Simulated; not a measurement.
**Run report: Si2H6O, molecular dynamics (part 4 of 4)**

Continued. System: Si2H6O. Method: RHF/def2-SVP. It belongs to a series of runs on one base structure; here: dynamics from the start.

Geometry of the input (Å):
```
Si 0.0886  -0.1187  0.0478
H  0.1474  -0.0097  1.5216
H  1.3409  0.4171  -0.5272
O  -1.1889  0.7301  -0.5225
Si -2.5487  1.4486  -1.0817
H  -3.7108  1.0437  -0.2603
H  -2.3990  2.9178  -1.0164
H  -2.7901  1.0482  -2.4851
H  -0.0430  -1.5443  -0.3243
```

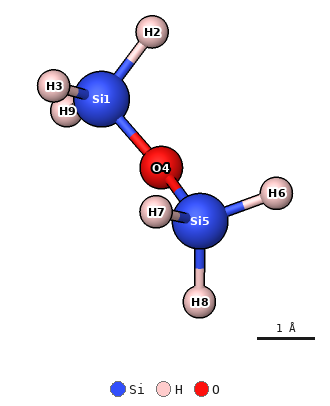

*The geometry at step 138 of the log (ball-and-stick view, seen at a tilt; atoms are numbered from 1 in the order of the input).*

Trajectory as extended XYZ, continued
```
9
Properties=species:S:1:pos:R:3:forces:R:3 step=106 time_fs=53.0 energy=-17851.81102 temperature=182.5
Si    0.0867   -0.0246    0.0626    0.6114  -2.2390  -0.7053
H     0.2059   -0.2595    1.5312   -0.4941   0.4331  -0.2265
H     1.1685    0.7764   -0.4230    0.6304   1.1143   0.0056
O    -1.3341    0.4470   -0.5813   -0.3116   0.0268   0.7588
Si   -2.4880    1.4812   -1.0565   -0.1962   1.7857  -1.6940
H    -3.6277    1.6375   -0.1603   -0.1896  -0.3604   0.4679
H    -1.8926    2.9000   -1.1693   -0.2557  -0.9586   0.0547
H    -3.0369    1.1215   -2.4384    0.4278   0.0058   0.8750
H     0.3949   -1.3385   -0.6122   -0.2225   0.1923   0.4637
9
Properties=species:S:1:pos:R:3:forces:R:3 step=109 time_fs=54.5 energy=-17851.80782 temperature=180.8
Si    0.0887   -0.0231    0.0634    0.1470  -2.2232  -0.5280
H     0.1857   -0.2572    1.5354   -0.4286   0.4145  -0.2813
H     1.1498    0.7684   -0.4285    0.9875   1.4673  -0.0749
O    -1.3384    0.4371   -0.5807   -0.3924   0.1096   0.6776
Si   -2.4883    1.4843   -1.0581    0.0613   1.5097  -1.4086
H    -3.6087    1.6475   -0.1440   -0.2769  -0.3420   0.4696
H    -1.8822    2.8862   -1.1690   -0.2029  -0.7876   0.0201
H    -3.0387    1.1278   -2.4270    0.3413  -0.0347   0.7138
H     0.4260   -1.3071   -0.6235   -0.2363  -0.1135   0.4118
9
Properties=species:S:1:pos:R:3:forces:R:3 step=113 time_fs=56.5 energy=-17851.91883 temperature=305.4
Si    0.0915   -0.0238    0.0637    0.2363  -1.2705  -0.7466
H     0.1447   -0.2405    1.5321   -0.2897   0.3335  -0.1643
H     1.1556    0.8053   -0.4373    0.5227   1.1152   0.1986
O    -1.3449    0.4241   -0.5785   -0.3982   0.1757   0.5409
Si   -2.4885    1.4903   -1.0619    0.1637   0.7941  -0.3411
H    -3.5919    1.6495   -0.1073   -0.1455  -0.3078   0.2350
H    -1.8742    2.8436   -1.1680    0.0336  -0.1210  -0.0517
H    -3.0307    1.1345   -2.3900    0.0321  -0.1832   0.0766
H     0.4601   -1.2701   -0.6254   -0.1552  -0.5359   0.2527
9
Properties=species:S:1:pos:R:3:forces:R:3 step=117 time_fs=58.5 energy=-17851.96485 temperature=361.1
Si    0.0948   -0.0261    0.0629    0.6271   0.0420  -1.2022
H     0.0924   -0.2109    1.5228   -0.1255   0.2094   0.0711
H     1.1802    0.8836   -0.4382   -0.3752   0.2395   0.5944
O    -1.3524    0.4114   -0.5750   -0.2988   0.2033   0.3708
Si   -2.4886    1.4975   -1.0661    0.1051  -0.1194   1.0109
H    -3.5802    1.6398   -0.0618    0.1056  -0.2391  -0.1391
H    -1.8646    2.7967   -1.1692    0.3535   0.7384  -0.1316
H    -3.0217    1.1341   -2.3503   -0.3512  -0.3547  -0.7017
H     0.4885   -1.2526   -0.6175   -0.0408  -0.7194   0.1275
9
Properties=species:S:1:pos:R:3:forces:R:3 step=120 time_fs=60.0 energy=-17851.94929 temperature=348.3
Si    0.0977   -0.0280    0.0613    0.7332   0.7218  -1.4051
H     0.0493   -0.1831    1.5170   -0.0032   0.1076   0.2001
H     1.1916    0.9508   -0.4249   -0.8326  -0.3511   0.7336
O    -1.3586    0.4022   -0.5717   -0.1881   0.2192   0.2154
Si   -2.4885    1.5028   -1.0685    0.0913  -0.6384   1.6041
H    -3.5694    1.6263   -0.0301    0.2362  -0.1515  -0.3788
H    -1.8493    2.7776   -1.1731    0.4501   1.0621  -0.1694
H    -3.0227    1.1254   -2.3358   -0.4858  -0.3702  -0.9297
H     0.5087   -1.2570   -0.6079   -0.0011  -0.5995   0.1299
9
Properties=species:S:1:pos:R:3:forces:R:3 step=124 time_fs=62.0 energy=-17851.98658 temperature=394.5
Si    0.1026   -0.0296    0.0575    0.5375   1.0560  -1.2782
H    -0.0080   -0.1425    1.5158    0.1532  -0.0274   0.1741
H     1.1788    1.0281   -0.3828   -0.9959  -0.8222   0.6609
O    -1.3673    0.3903   -0.5669   -0.0390   0.2550  -0.0292
Si   -2.4883    1.5092   -1.0698    0.2681  -0.8315   1.3906
H    -3.5471    1.6037   -0.0006    0.2336   0.0038  -0.5182
H    -1.8147    2.7859   -1.1840    0.1850   0.6871  -0.1578
H    -3.0396    1.1022   -2.3457   -0.3107  -0.1367  -0.4719
H     0.5355   -1.2816   -0.5903   -0.0318  -0.1841   0.2296
9
Properties=species:S:1:pos:R:3:forces:R:3 step=127 time_fs=63.5 energy=-17852.01974 temperature=435.5
Si    0.1067   -0.0298    0.0534    0.1364   0.9785  -0.8644
H    -0.0478   -0.1123    1.5192    0.2639  -0.1316   0.0242
H     1.1446    1.0670   -0.3343   -0.8023  -0.8843   0.4483
O    -1.3739    0.3817   -0.5633    0.0606   0.2919  -0.2290
Si   -2.4879    1.5133   -1.0695    0.5563  -0.7519   0.7571
H    -3.5244    1.5863    0.0091    0.0854   0.1317  -0.4516
H    -1.7835    2.8102   -1.1962   -0.1845   0.0689  -0.1090
H    -3.0605    1.0808   -2.3659   -0.0364   0.1352   0.1305
H     0.5550   -1.3057   -0.5715   -0.0794   0.1615   0.2938
9
Properties=species:S:1:pos:R:3:forces:R:3 step=131 time_fs=65.5 energy=-17851.98045 temperature=398.9
Si    0.1124   -0.0291    0.0470   -0.7570   0.5540  -0.0341
H    -0.0921   -0.0766    1.5239    0.3828  -0.2767  -0.1887
H     1.0739    1.0909   -0.2556   -0.1511  -0.4986   0.0181
O    -1.3826    0.3707   -0.5589    0.1838   0.3366  -0.4867
Si   -2.4867    1.5179   -1.0683    1.0103  -0.6856  -0.0916
H    -3.4923    1.5679    0.0080   -0.2477   0.2871  -0.1691
H    -1.7488    2.8432   -1.2160   -0.5778  -0.6029  -0.0292
H    -3.0889    1.0573   -2.3872    0.2638   0.4188   0.7118
H     0.5784   -1.3318   -0.5365   -0.1072   0.4673   0.2695
9
Properties=species:S:1:pos:R:3:forces:R:3 step=134 time_fs=67.0 energy=-17851.89977 temperature=314.5
Si    0.1160   -0.0280    0.0421   -1.6061   0.0839   0.6186
H    -0.1161   -0.0563    1.5232    0.4302  -0.3789  -0.2545
H     1.0155    1.0957   -0.1947    0.5272   0.1053  -0.3333
O    -1.3890    0.3630   -0.5564    0.2797   0.3537  -0.6503
Si   -2.4848    1.5207   -1.0675    1.2590  -0.7437  -0.4579
H    -3.4734    1.5609    0.0022   -0.4870   0.3728   0.0803
H    -1.7362    2.8547   -1.2319   -0.6852  -0.8060   0.0192
H    -3.1045    1.0494   -2.3869    0.3570   0.5001   0.8269
H     0.5935   -1.3406   -0.5033   -0.0749   0.5127   0.1509
9
Properties=species:S:1:pos:R:3:forces:R:3 step=138 time_fs=69.0 energy=-17851.81846 temperature=229.5
Si    0.1188   -0.0264    0.0363   -2.4697  -0.2235   1.2478
H    -0.1340   -0.0420    1.5142    0.4234  -0.4746  -0.1675
H     0.9566    1.1080   -0.1250    1.1766   0.7738  -0.6546
O    -1.3968    0.3534   -0.5544    0.4214   0.3475  -0.7997
Si   -2.4809    1.5236   -1.0668    1.2518  -0.9496  -0.3237
H    -3.4647    1.5641   -0.0025   -0.5739   0.4261   0.2314
H    -1.7416    2.8438   -1.2526   -0.5417  -0.6292   0.0467
H    -3.1138    1.0552   -2.3598    0.2720   0.4054   0.5323
H     0.6117   -1.3360   -0.4545    0.0400   0.3241  -0.1126
9
Properties=species:S:1:pos:R:3:forces:R:3 step=141 time_fs=70.5 energy=-17851.82223 temperature=236.1
Si    0.1188   -0.0254    0.0330   -2.5318   0.2104   1.4553
H    -0.1369   -0.0429    1.5030    0.3733  -0.4947  -0.0053
H     0.9397    1.1346   -0.0880    1.1075   0.6478  -0.7282
O    -1.4021    0.3466   -0.5541    0.5331   0.3264  -0.8474
Si   -2.4768    1.5249   -1.0666    0.9425  -1.1825   0.2772
H    -3.4721    1.5771   -0.0008   -0.4010   0.4126   0.1360
H    -1.7596    2.8196   -1.2671   -0.2314  -0.1827   0.0286
H    -3.1139    1.0699   -2.3255    0.0566   0.1935   0.0247
H     0.6262   -1.3239   -0.4199    0.1511   0.0693  -0.3409
9
Properties=species:S:1:pos:R:3:forces:R:3 step=145 time_fs=72.5 energy=-17851.81768 temperature=235.3
Si    0.1159   -0.0237    0.0303   -1.9318   1.2718   1.4651
H    -0.1285   -0.0605    1.4885    0.2732  -0.4410   0.2281
H     0.9518    1.1888   -0.0625    0.4556  -0.2026  -0.6899
O    -1.4081    0.3383   -0.5556    0.6620   0.2944  -0.8237
Si   -2.4702    1.5253   -1.0658    0.2817  -1.5028   1.3182
H    -3.4942    1.6081    0.0052    0.0114   0.3234  -0.1360
H    -1.7897    2.7835   -1.2858    0.3155   0.6079  -0.0365
H    -3.1134    1.0950   -2.2810   -0.3064  -0.1623  -0.7405
H     0.6510   -1.3061   -0.3856    0.2389  -0.1887  -0.5848
9
Properties=species:S:1:pos:R:3:forces:R:3 step=148 time_fs=74.0 energy=-17851.79117 temperature=209.7
Si    0.1118   -0.0213    0.0296   -1.2860   1.7489   1.3588
H    -0.1151   -0.0851    1.4827    0.1921  -0.3520   0.3233
H     0.9740    1.2268   -0.0607   -0.0646  -0.8131  -0.6111
O    -1.4116    0.3325   -0.5580    0.7171   0.2789  -0.7493
Si   -2.4649    1.5242   -1.0642   -0.2255  -1.5428   1.6990
H    -3.5116    1.6399    0.0070    0.3030   0.2163  -0.3013
H    -1.8059    2.7695   -1.3008    0.6011   0.9578  -0.0646
H    -3.1197    1.1108   -2.2640   -0.4264  -0.3264  -0.9904
H     0.6754   -1.2967   -0.3738    0.1893  -0.1678  -0.6643
9
Properties=species:S:1:pos:R:3:forces:R:3 step=152 time_fs=76.0 energy=-17851.83742 temperature=264.9
Si    0.1050   -0.0160    0.0302   -0.4404   1.6005   1.1813
H    -0.0908   -0.1294    1.4855    0.0936  -0.1944   0.2503
H     1.0006    1.2498   -0.0784   -0.5061  -1.1799  -0.4630
O    -1.4147    0.3252   -0.5627    0.7076   0.2742  -0.5935
Si   -2.4581    1.5209   -1.0600   -0.7024  -1.0312   1.1538
H    -3.5243    1.6894   -0.0008    0.5138   0.0551  -0.3422
H    -1.8079    2.7812   -1.3227    0.5565   0.6298   0.0166
H    -3.1415    1.1214   -2.2725   -0.1819  -0.2801  -0.5825
H     0.7139   -1.2885   -0.3799   -0.0407   0.1258  -0.6208
9
Properties=species:S:1:pos:R:3:forces:R:3 step=155 time_fs=77.5 energy=-17851.90772 temperature=346.6
Si    0.0993   -0.0106    0.0318    0.0621   1.0485   1.0646
H    -0.0699   -0.1682    1.4939    0.0287  -0.0594   0.0651
H     1.0091    1.2385   -0.1038   -0.6013  -1.0805  -0.3345
O    -1.4160    0.3201   -0.5673    0.6361   0.2781  -0.4471
Si   -2.4536    1.5175   -1.0557   -0.8287  -0.3644   0.2256
H    -3.5215    1.7286   -0.0150    0.4950  -0.0503  -0.2157
H    -1.7954    2.8066   -1.3390    0.3040  -0.0119   0.1442
H    -3.1630    1.1223   -2.2945    0.1675  -0.1369   0.0111
H     0.7424   -1.2798   -0.4003   -0.2634   0.3769  -0.5132
9
Properties=species:S:1:pos:R:3:forces:R:3 step=159 time_fs=79.5 energy=-17851.95190 temperature=403.0
Si    0.0917   -0.0021    0.0352    0.3691  -0.0125   0.9082
H    -0.0410   -0.2218    1.5066   -0.0489   0.1252  -0.2135
H     1.0012    1.1891   -0.1488   -0.3735  -0.4517  -0.1784
O    -1.4164    0.3139   -0.5744    0.4721   0.2840  -0.2285
Si   -2.4484    1.5126   -1.0498   -0.6844   0.4054  -0.9940
H    -3.5020    1.7795   -0.0404    0.2486  -0.1346   0.1257
H    -1.7693    2.8381   -1.3556   -0.0126  -0.7551   0.2843
H    -3.1854    1.1194   -2.3220    0.5271   0.0177   0.6343
H     0.7713   -1.2551   -0.4445   -0.4975   0.5216  -0.3380
9
Properties=species:S:1:pos:R:3:forces:R:3 step=162 time_fs=81.0 energy=-17851.94127 temperature=397.6
Si    0.0863    0.0043    0.0386    0.2676  -0.8901   0.7584
H    -0.0202   -0.2597    1.5115   -0.0978   0.2482  -0.3403
H     0.9855    1.1392   -0.1876    0.0438   0.3172  -0.1049
O    -1.4159    0.3097   -0.5801    0.3175   0.2826  -0.0546
Si   -2.4452    1.5091   -1.0462   -0.4243   0.7152  -1.5856
H    -3.4805    1.8148   -0.0571   -0.0170  -0.1536   0.4225
H    -1.7491    2.8448   -1.3614   -0.1265  -1.0009   0.3174
H    -3.1899    1.1172   -2.3284    0.6074   0.0559   0.8072
H     0.7812   -1.2238   -0.4868   -0.5708   0.4254  -0.2201
9
Properties=species:S:1:pos:R:3:forces:R:3 step=166 time_fs=83.0 energy=-17851.91862 temperature=380.8
Si    0.0794    0.0119    0.0441   -0.0135  -1.6648   0.4274
H     0.0044   -0.3019    1.5069   -0.1417   0.3568  -0.3122
H     0.9676    1.0855   -0.2434    0.5750   1.2273  -0.0296
O    -1.4146    0.3046   -0.5879    0.1025   0.2618   0.1841
Si   -2.4413    1.5053   -1.0432   -0.1038   0.7889  -1.6571
H    -3.4528    1.8570   -0.0648   -0.2500  -0.1746   0.6516
H    -1.7259    2.8208   -1.3589   -0.0816  -0.8567   0.2505
H    -3.1763    1.1159   -2.3107    0.4262  -0.0083   0.5983
H     0.7756   -1.1686   -0.5509   -0.5132   0.0697  -0.1130
```

Results in brief

| quantity | value |
| --- | --- |
| outcome | finished |
| mean temperature over the second half | 318 K |
| trajectory | 166 steps, 83 fs |
| ensemble | nvt_nose_hoover |
| temperature in the input | 500.0 K |
| time step | 0.5 fs |
| potential energy (last step) | −17851.9186 eV |
| mean-field energy (last step) | −17851.9186 eV |
| largest force (length of the vector) (last step) | 1.838 eV/Å |
| hardware | 1 thread of Arm Neoverse V2, 24 GiB of memory available, shared host |
| wall time | 2.2 min |
| peak memory | 0.13 GiB |

Notes

So short a trajectory is not equilibrated. The thermostat's set value was ramped during the run, so the run isn't at equilibrium.
